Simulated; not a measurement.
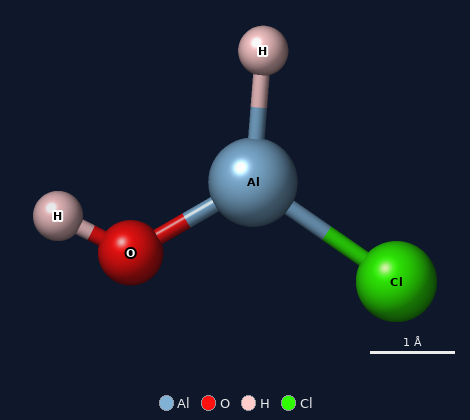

The input geometry (ball-and-stick view, seen on its broad side). Sticks mark near contacts. Bond lengths as drawn: Al–Cl 2.09 Å, Al–H 1.58 Å, Al–O 1.69 Å and H–O 0.97 Å.

## Molecular dynamics of AlH2ClO (part 1 of 5)

- system: AlH2ClO
- method: RKS LDA/def2-mTZVP

It belongs to a series of runs on one base structure; here: dynamics from the start.

## Output
```
Engine: dft, aarch64-unknown-linux-gnu
Functional definition: SPW92
  exchange = slater_x
  correlation = pw_c
700 factors; their error is unknown
mean field evaluation 1: about -21111.5454 eV, gradient 6.8e1 eV
mean field evaluation 2: about -21041.4752 eV, gradient 1.7e2 eV
mean field evaluation 4: about -21118.9668 eV, gradient 1.2e1 eV
mean field evaluation 8: about -21119.2986 eV, gradient 1.5e-1 eV
mean field evaluation 16: about -21119.2773 eV, gradient 4.8e-5 eV
mean field -21119.27734035 eV, -776.1191270974 hartree, gradient 4.8e-5 eV, S^2 0.000000; 0 other end points of the search recorded, 0 dependent functions left out
the calculation of the forces begins
reference -21119.27737555 eV, -776.1191283912 hartree; 20, 20 occupied and 54, 54 virtual orbitals, 700 factors
md step     0: t =     0.00 fs  T =  3000.0 K  F+E_penalty+E_count = -21119.27734035 eV  E_kin = 1.163340 eV  conserved = -21118.11400036 eV  (25 SCF iters)
these checks for a lower state are left out or cut short: starts, cluster_reference, orbital_swaps, neighbouring_geometries, increment
700 factors; their error is unknown
mean field -21119.27277974 eV, -776.1189594983 hartree, gradient 8.5e-5 eV, S^2 0.000000; 0 other end points of the search recorded, 0 dependent functions left out
the calculation of the forces begins
reference -21119.27281496 eV, -776.1189607927 hartree; 20, 20 occupied and 54, 54 virtual orbitals, 700 factors
md step     1: t =     0.50 fs  T =  2988.1 K  F+E_penalty+E_count = -21119.27277974 eV  E_kin = 1.158737 eV  conserved = -21118.11404390 eV  (24 SCF iters)
[... from here on the SCF iterations and repeated set-up lines of each step are left out, up to the last step ...]
md step     2: t =     1.00 fs  T =  2951.7 K  F+E_penalty+E_count = -21119.25864831 eV  E_kin = 1.144605 eV  conserved = -21118.11405147 eV  (25 SCF iters)
md step     3: t =     1.50 fs  T =  2891.0 K  F+E_penalty+E_count = -21119.23506304 eV  E_kin = 1.121079 eV  conserved = -21118.11402486 eV  (24 SCF iters)
md step     4: t =     2.00 fs  T =  2807.8 K  F+E_penalty+E_count = -21119.20266117 eV  E_kin = 1.088811 eV  conserved = -21118.11397298 eV  (25 SCF iters)
md step     5: t =     2.50 fs  T =  2704.7 K  F+E_penalty+E_count = -21119.16245478 eV  E_kin = 1.048838 eV  conserved = -21118.11390619 eV  (25 SCF iters)
md step     6: t =     3.00 fs  T =  2585.0 K  F+E_penalty+E_count = -21119.11565886 eV  E_kin = 1.002401 eV  conserved = -21118.11383294 eV  (25 SCF iters)
md step     7: t =     3.50 fs  T =  2452.0 K  F+E_penalty+E_count = -21119.06355745 eV  E_kin = 0.950818 eV  conserved = -21118.11375645 eV  (25 SCF iters)
md step     8: t =     4.00 fs  T =  2309.1 K  F+E_penalty+E_count = -21119.00745179 eV  E_kin = 0.895422 eV  conserved = -21118.11367484 eV  (25 SCF iters)
md step     9: t =     4.50 fs  T =  2160.0 K  F+E_penalty+E_count = -21118.94869233 eV  E_kin = 0.837593 eV  conserved = -21118.11358313 eV  (25 SCF iters)
md step    10: t =     5.00 fs  T =  2008.4 K  F+E_penalty+E_count = -21118.88875818 eV  E_kin = 0.778829 eV  conserved = -21118.11347772 eV  (25 SCF iters)
md step    11: t =     5.50 fs  T =  1858.8 K  F+E_penalty+E_count = -21118.82931581 eV  E_kin = 0.720800 eV  conserved = -21118.11336096 eV  (25 SCF iters)
md step    12: t =     6.00 fs  T =  1715.7 K  F+E_penalty+E_count = -21118.77218542 eV  E_kin = 0.665314 eV  conserved = -21118.11324363 eV  (24 SCF iters)
md step    13: t =     6.50 fs  T =  1583.8 K  F+E_penalty+E_count = -21118.71917898 eV  E_kin = 0.614160 eV  conserved = -21118.11314257 eV  (25 SCF iters)
md step    14: t =     7.00 fs  T =  1467.0 K  F+E_penalty+E_count = -21118.67184613 eV  E_kin = 0.568863 eV  conserved = -21118.11307409 eV  (24 SCF iters)
md step    15: t =     7.50 fs  T =  1367.9 K  F+E_penalty+E_count = -21118.63122984 eV  E_kin = 0.530454 eV  conserved = -21118.11304609 eV  (24 SCF iters)
md step    16: t =     8.00 fs  T =  1287.7 K  F+E_penalty+E_count = -21118.59774734 eV  E_kin = 0.499355 eV  conserved = -21118.11305475 eV  (24 SCF iters)
md step    17: t =     8.50 fs  T =  1226.0 K  F+E_penalty+E_count = -21118.57124615 eV  E_kin = 0.475431 eV  conserved = -21118.11308784 eV  (25 SCF iters)
md step    18: t =     9.00 fs  T =  1181.5 K  F+E_penalty+E_count = -21118.55118724 eV  E_kin = 0.458174 eV  conserved = -21118.11313220 eV  (25 SCF iters)
md step    19: t =     9.50 fs  T =  1152.4 K  F+E_penalty+E_count = -21118.53684510 eV  E_kin = 0.446886 eV  conserved = -21118.11318002 eV  (25 SCF iters)
md step    20: t =    10.00 fs  T =  1136.7 K  F+E_penalty+E_count = -21118.52742849 eV  E_kin = 0.440803 eV  conserved = -21118.11323061 eV  (27 SCF iters)
md step    21: t =    10.50 fs  T =  1132.4 K  F+E_penalty+E_count = -21118.52209320 eV  E_kin = 0.439107 eV  conserved = -21118.11328747 eV  (25 SCF iters)
md step    22: t =    11.00 fs  T =  1136.9 K  F+E_penalty+E_count = -21118.51988778 eV  E_kin = 0.440874 eV  conserved = -21118.11335373 eV  (25 SCF iters)
md step    23: t =    11.50 fs  T =  1147.6 K  F+E_penalty+E_count = -21118.51970518 eV  E_kin = 0.445027 eV  conserved = -21118.11342754 eV  (25 SCF iters)
md step    24: t =    12.00 fs  T =  1161.4 K  F+E_penalty+E_count = -21118.52030803 eV  E_kin = 0.450360 eV  conserved = -21118.11350058 eV  (25 SCF iters)
md step    25: t =    12.50 fs  T =  1175.0 K  F+E_penalty+E_count = -21118.52045714 eV  E_kin = 0.455658 eV  conserved = -21118.11355873 eV  (25 SCF iters)
md step    26: t =    13.00 fs  T =  1186.0 K  F+E_penalty+E_count = -21118.51913059 eV  E_kin = 0.459913 eV  conserved = -21118.11358604 eV  (27 SCF iters)
md step    27: t =    13.50 fs  T =  1192.9 K  F+E_penalty+E_count = -21118.51577400 eV  E_kin = 0.462573 eV  conserved = -21118.11357048 eV  (27 SCF iters)
md step    28: t =    14.00 fs  T =  1195.8 K  F+E_penalty+E_count = -21118.51049137 eV  E_kin = 0.463725 eV  conserved = -21118.11351004 eV  (27 SCF iters)
md step    29: t =    14.50 fs  T =  1196.9 K  F+E_penalty+E_count = -21118.50408114 eV  E_kin = 0.464142 eV  conserved = -21118.11341628 eV  (27 SCF iters)
md step    30: t =    15.00 fs  T =  1199.4 K  F+E_penalty+E_count = -21118.49786133 eV  E_kin = 0.465119 eV  conserved = -21118.11331274 eV  (27 SCF iters)
md step    31: t =    15.50 fs  T =  1207.2 K  F+E_penalty+E_count = -21118.49330884 eV  E_kin = 0.468125 eV  conserved = -21118.11322752 eV  (27 SCF iters)
md step    32: t =    16.00 fs  T =  1223.3 K  F+E_penalty+E_count = -21118.49162834 eV  E_kin = 0.474389 eV  conserved = -21118.11318219 eV  (27 SCF iters)
md step    33: t =    16.50 fs  T =  1249.6 K  F+E_penalty+E_count = -21118.49341330 eV  E_kin = 0.484564 eV  conserved = -21118.11318415 eV  (27 SCF iters)
md step    34: t =    17.00 fs  T =  1285.8 K  F+E_penalty+E_count = -21118.49851997 eV  E_kin = 0.498592 eV  conserved = -21118.11322551 eV  (27 SCF iters)
md step    35: t =    17.50 fs  T =  1330.1 K  F+E_penalty+E_count = -21118.50617407 eV  E_kin = 0.515791 eV  conserved = -21118.11328905 eV  (27 SCF iters)
md step    36: t =    18.00 fs  T =  1379.9 K  F+E_penalty+E_count = -21118.51522680 eV  E_kin = 0.535097 eV  conserved = -21118.11335630 eV  (27 SCF iters)
md step    37: t =    18.50 fs  T =  1432.1 K  F+E_penalty+E_count = -21118.52443708 eV  E_kin = 0.555327 eV  conserved = -21118.11341382 eV  (27 SCF iters)
md step    38: t =    19.00 fs  T =  1483.8 K  F+E_penalty+E_count = -21118.53268277 eV  E_kin = 0.575386 eV  conserved = -21118.11345531 eV  (27 SCF iters)
md step    39: t =    19.50 fs  T =  1532.8 K  F+E_penalty+E_count = -21118.53906472 eV  E_kin = 0.594376 eV  conserved = -21118.11348060 eV  (27 SCF iters)
md step    40: t =    20.00 fs  T =  1577.2 K  F+E_penalty+E_count = -21118.54292025 eV  E_kin = 0.611614 eV  conserved = -21118.11349210 eV  (27 SCF iters)
md step    41: t =    20.50 fs  T =  1615.9 K  F+E_penalty+E_count = -21118.54379354 eV  E_kin = 0.626607 eV  conserved = -21118.11349199 eV  (27 SCF iters)
md step    42: t =    21.00 fs  T =  1647.9 K  F+E_penalty+E_count = -21118.54141090 eV  E_kin = 0.639033 eV  conserved = -21118.11347997 eV  (27 SCF iters)
md step    43: t =    21.50 fs  T =  1673.0 K  F+E_penalty+E_count = -21118.53569496 eV  E_kin = 0.648763 eV  conserved = -21118.11345278 eV  (27 SCF iters)
md step    44: t =    22.00 fs  T =  1691.5 K  F+E_penalty+E_count = -21118.52682423 eV  E_kin = 0.655921 eV  conserved = -21118.11340609 eV  (27 SCF iters)
md step    45: t =    22.50 fs  T =  1704.5 K  F+E_penalty+E_count = -21118.51530952 eV  E_kin = 0.660965 eV  conserved = -21118.11333742 eV  (27 SCF iters)
md step    46: t =    23.00 fs  T =  1714.2 K  F+E_penalty+E_count = -21118.50203414 eV  E_kin = 0.664735 eV  conserved = -21118.11325086 eV  (27 SCF iters)
md step    47: t =    23.50 fs  T =  1723.7 K  F+E_penalty+E_count = -21118.48819502 eV  E_kin = 0.668400 eV  conserved = -21118.11315808 eV  (27 SCF iters)
md step    48: t =    24.00 fs  T =  1736.3 K  F+E_penalty+E_count = -21118.47512075 eV  E_kin = 0.673287 eV  conserved = -21118.11307599 eV  (27 SCF iters)
md step    49: t =    24.50 fs  T =  1755.2 K  F+E_penalty+E_count = -21118.46400640 eV  E_kin = 0.680628 eV  conserved = -21118.11301949 eV  (27 SCF iters)
md step    50: t =    25.00 fs  T =  1782.8 K  F+E_penalty+E_count = -21118.45567184 eV  E_kin = 0.691317 eV  conserved = -21118.11299500 eV  (26 SCF iters)
md step    51: t =    25.50 fs  T =  1820.1 K  F+E_penalty+E_count = -21118.45045347 eV  E_kin = 0.705798 eV  conserved = -21118.11299630 eV  (26 SCF iters)
md step    52: t =    26.00 fs  T =  1867.4 K  F+E_penalty+E_count = -21118.44828051 eV  E_kin = 0.724127 eV  conserved = -21118.11300940 eV  (27 SCF iters)
md step    53: t =    26.50 fs  T =  1924.2 K  F+E_penalty+E_count = -21118.44887704 eV  E_kin = 0.746153 eV  conserved = -21118.11302038 eV  (27 SCF iters)
md step    54: t =    27.00 fs  T =  1990.1 K  F+E_penalty+E_count = -21118.45197171 eV  E_kin = 0.771720 eV  conserved = -21118.11302234 eV  (27 SCF iters)
md step    55: t =    27.50 fs  T =  2065.0 K  F+E_penalty+E_count = -21118.45740649 eV  E_kin = 0.800772 eV  conserved = -21118.11301771 eV  (27 SCF iters)
md step    56: t =    28.00 fs  T =  2149.0 K  F+E_penalty+E_count = -21118.46510486 eV  E_kin = 0.833329 eV  conserved = -21118.11301525 eV  (27 SCF iters)
md step    57: t =    28.50 fs  T =  2241.9 K  F+E_penalty+E_count = -21118.47493487 eV  E_kin = 0.869349 eV  conserved = -21118.11302524 eV  (27 SCF iters)
md step    58: t =    29.00 fs  T =  2343.0 K  F+E_penalty+E_count = -21118.48654272 eV  E_kin = 0.908566 eV  conserved = -21118.11305434 eV  (27 SCF iters)
md step    59: t =    29.50 fs  T =  2450.8 K  F+E_penalty+E_count = -21118.49923603 eV  E_kin = 0.950363 eV  conserved = -21118.11310258 eV  (27 SCF iters)
md step    60: t =    30.00 fs  T =  2562.7 K  F+E_penalty+E_count = -21118.51197066 eV  E_kin = 0.993748 eV  conserved = -21118.11316223 eV  (27 SCF iters)
md step    61: t =    30.50 fs  T =  2675.4 K  F+E_penalty+E_count = -21118.52346127 eV  E_kin = 1.037451 eV  conserved = -21118.11321956 eV  (26 SCF iters)
md step    62: t =    31.00 fs  T =  2785.4 K  F+E_penalty+E_count = -21118.53239501 eV  E_kin = 1.080133 eV  conserved = -21118.11325824 eV  (27 SCF iters)
md step    63: t =    31.50 fs  T =  2889.9 K  F+E_penalty+E_count = -21118.53769008 eV  E_kin = 1.120633 eV  conserved = -21118.11326586 eV  (26 SCF iters)
md step    64: t =    32.00 fs  T =  2986.7 K  F+E_penalty+E_count = -21118.53870488 eV  E_kin = 1.158190 eV  conserved = -21118.11323936 eV  (26 SCF iters)
md step    65: t =    32.50 fs  T =  3075.2 K  F+E_penalty+E_count = -21118.53530477 eV  E_kin = 1.192515 eV  conserved = -21118.11318838 eV  (26 SCF iters)
md step    66: t =    33.00 fs  T =  3155.6 K  F+E_penalty+E_count = -21118.52773688 eV  E_kin = 1.223691 eV  conserved = -21118.11313228 eV  (26 SCF iters)
md step    67: t =    33.50 fs  T =  3228.4 K  F+E_penalty+E_count = -21118.51635584 eV  E_kin = 1.251911 eV  conserved = -21118.11309098 eV  (26 SCF iters)
md step    68: t =    34.00 fs  T =  3293.6 K  F+E_penalty+E_count = -21118.50133415 eV  E_kin = 1.277201 eV  conserved = -21118.11307472 eV  (27 SCF iters)
md step    69: t =    34.50 fs  T =  3350.5 K  F+E_penalty+E_count = -21118.48251168 eV  E_kin = 1.299267 eV  conserved = -21118.11307904 eV  (26 SCF iters)
md step    70: t =    35.00 fs  T =  3397.7 K  F+E_penalty+E_count = -21118.45946082 eV  E_kin = 1.317551 eV  conserved = -21118.11308901 eV  (26 SCF iters)
md step    71: t =    35.50 fs  T =  3433.5 K  F+E_penalty+E_count = -21118.43171242 eV  E_kin = 1.331437 eV  conserved = -21118.11308841 eV  (26 SCF iters)
md step    72: t =    36.00 fs  T =  3456.9 K  F+E_penalty+E_count = -21118.39900373 eV  E_kin = 1.340504 eV  conserved = -21118.11306810 eV  (26 SCF iters)
md step    73: t =    36.50 fs  T =  3467.6 K  F+E_penalty+E_count = -21118.36141736 eV  E_kin = 1.344664 eV  conserved = -21118.11302932 eV  (26 SCF iters)
md step    74: t =    37.00 fs  T =  3466.3 K  F+E_penalty+E_count = -21118.31935967 eV  E_kin = 1.344159 eV  conserved = -21118.11298117 eV  (27 SCF iters)
md step    75: t =    37.50 fs  T =  3454.1 K  F+E_penalty+E_count = -21118.27341178 eV  E_kin = 1.339421 eV  conserved = -21118.11293525 eV  (27 SCF iters)
md step    76: t =    38.00 fs  T =  3432.1 K  F+E_penalty+E_count = -21118.22413171 eV  E_kin = 1.330883 eV  conserved = -21118.11290094 eV  (26 SCF iters)
md step    77: t =    38.50 fs  T =  3400.9 K  F+E_penalty+E_count = -21118.17188724 eV  E_kin = 1.318814 eV  conserved = -21118.11288244 eV  (26 SCF iters)
md step    78: t =    39.00 fs  T =  3360.7 K  F+E_penalty+E_count = -21118.11677627 eV  E_kin = 1.303229 eV  conserved = -21118.11287646 eV  (26 SCF iters)
md step    79: t =    39.50 fs  T =  3311.0 K  F+E_penalty+E_count = -21118.05866626 eV  E_kin = 1.283921 eV  conserved = -21118.11287364 eV  (26 SCF iters)
md step    80: t =    40.00 fs  T =  3250.8 K  F+E_penalty+E_count = -21117.99734309 eV  E_kin = 1.260608 eV  conserved = -21118.11286043 eV  (26 SCF iters)
md step    81: t =    40.50 fs  T =  3180.0 K  F+E_penalty+E_count = -21117.93272706 eV  E_kin = 1.233136 eV  conserved = -21118.11282545 eV  (26 SCF iters)
md step    82: t =    41.00 fs  T =  3098.9 K  F+E_penalty+E_count = -21117.86506432 eV  E_kin = 1.201675 eV  conserved = -21118.11276567 eV  (26 SCF iters)
md step    83: t =    41.50 fs  T =  3008.9 K  F+E_penalty+E_count = -21117.79499049 eV  E_kin = 1.166784 eV  conserved = -21118.11269092 eV  (28 SCF iters)
md step    84: t =    42.00 fs  T =  2912.2 K  F+E_penalty+E_count = -21117.72339665 eV  E_kin = 1.129291 eV  conserved = -21118.11262166 eV  (26 SCF iters)
md step    85: t =    42.50 fs  T =  2810.9 K  F+E_penalty+E_count = -21117.65113035 eV  E_kin = 1.090002 eV  conserved = -21118.11257889 eV  (27 SCF iters)
md step    86: t =    43.00 fs  T =  2706.2 K  F+E_penalty+E_count = -21117.57868309 eV  E_kin = 1.049396 eV  conserved = -21118.11257026 eV  (26 SCF iters)
md step    87: t =    43.50 fs  T =  2598.1 K  F+E_penalty+E_count = -21117.50606484 eV  E_kin = 1.007495 eV  conserved = -21118.11258397 eV  (27 SCF iters)
md step    88: t =    44.00 fs  T =  2486.0 K  F+E_penalty+E_count = -21117.43296905 eV  E_kin = 0.964009 eV  conserved = -21118.11259369 eV  (28 SCF iters)
md step    89: t =    44.50 fs  T =  2369.1 K  F+E_penalty+E_count = -21117.35915816 eV  E_kin = 0.918707 eV  conserved = -21118.11257289 eV  (27 SCF iters)
md step    90: t =    45.00 fs  T =  2248.2 K  F+E_penalty+E_count = -21117.28486387 eV  E_kin = 0.871807 eV  conserved = -21118.11250736 eV  (26 SCF iters)
md step    91: t =    45.50 fs  T =  2125.5 K  F+E_penalty+E_count = -21117.21100670 eV  E_kin = 0.824208 eV  conserved = -21118.11240068 eV  (28 SCF iters)
md step    92: t =    46.00 fs  T =  2004.9 K  F+E_penalty+E_count = -21117.13915100 eV  E_kin = 0.777472 eV  conserved = -21118.11226901 eV  (28 SCF iters)
md step    93: t =    46.50 fs  T =  1891.8 K  F+E_penalty+E_count = -21117.07125110 eV  E_kin = 0.733594 eV  conserved = -21118.11213485 eV  (28 SCF iters)
md step    94: t =    47.00 fs  T =  1791.4 K  F+E_penalty+E_count = -21117.00930539 eV  E_kin = 0.694673 eV  conserved = -21118.11201655 eV  (27 SCF iters)
md step    95: t =    47.50 fs  T =  1708.8 K  F+E_penalty+E_count = -21116.95505815 eV  E_kin = 0.662629 eV  conserved = -21118.11192311 eV  (28 SCF iters)
md step    96: t =    48.00 fs  T =  1648.0 K  F+E_penalty+E_count = -21116.90984908 eV  E_kin = 0.639045 eV  conserved = -21118.11185054 eV  (27 SCF iters)
md step    97: t =    48.50 fs  T =  1612.3 K  F+E_penalty+E_count = -21116.87467132 eV  E_kin = 0.625223 eV  conserved = -21118.11178197 eV  (28 SCF iters)
md step    98: t =    49.00 fs  T =  1605.2 K  F+E_penalty+E_count = -21116.85043812 eV  E_kin = 0.622446 eV  conserved = -21118.11169303 eV  (26 SCF iters)
md step    99: t =    49.50 fs  T =  1630.7 K  F+E_penalty+E_count = -21116.83837156 eV  E_kin = 0.632360 eV  conserved = -21118.11156443 eV  (25 SCF iters)
md step   100: t =    50.00 fs  T =  1695.0 K  F+E_penalty+E_count = -21116.84032066 eV  E_kin = 0.657299 eV  conserved = -21118.11139813 eV  (25 SCF iters)
md step   101: t =    50.50 fs  T =  1805.9 K  F+E_penalty+E_count = -21116.85875517 eV  E_kin = 0.700295 eV  conserved = -21118.11122896 eV  (24 SCF iters)
md step   102: t =    51.00 fs  T =  1971.7 K  F+E_penalty+E_count = -21116.89625615 eV  E_kin = 0.764585 eV  conserved = -21118.11111993 eV  (24 SCF iters)
md step   103: t =    51.50 fs  T =  2198.9 K  F+E_penalty+E_count = -21116.95457367 eV  E_kin = 0.852684 eV  conserved = -21118.11113612 eV  (24 SCF iters)
md step   104: t =    52.00 fs  T =  2489.5 K  F+E_penalty+E_count = -21117.03363184 eV  E_kin = 0.965359 eV  conserved = -21118.11131209 eV  (24 SCF iters)
md step   105: t =    52.50 fs  T =  2839.2 K  F+E_penalty+E_count = -21117.13096919 eV  E_kin = 1.100998 eV  conserved = -21118.11163373 eV  (27 SCF iters)
md step   106: t =    53.00 fs  T =  3238.0 K  F+E_penalty+E_count = -21117.24188795 eV  E_kin = 1.255626 eV  conserved = -21118.11204776 eV  (24 SCF iters)
md step   107: t =    53.50 fs  T =  3670.9 K  F+E_penalty+E_count = -21117.36019327 eV  E_kin = 1.423518 eV  conserved = -21118.11248699 eV  (24 SCF iters)
md step   108: t =    54.00 fs  T =  4121.1 K  F+E_penalty+E_count = -21117.47915530 eV  E_kin = 1.598072 eV  conserved = -21118.11289325 eV  (24 SCF iters)
md step   109: t =    54.50 fs  T =  4571.2 K  F+E_penalty+E_count = -21117.59235355 eV  E_kin = 1.772621 eV  conserved = -21118.11322581 eV  (24 SCF iters)
```

Time and hardware: the LDA/def2-mTZVP dynamics run behind this (5 atoms in its input) took 2 min of wall time on one thread of Arm Neoverse V2, with a peak memory of 0.11 GiB. The command was `dft run input.yaml --threads 1 --pin off --max-ram 2048MiB --backend cpu --events-out ev --progress --plain --runs-dir out`. The host was shared with other jobs. The program was a development build.
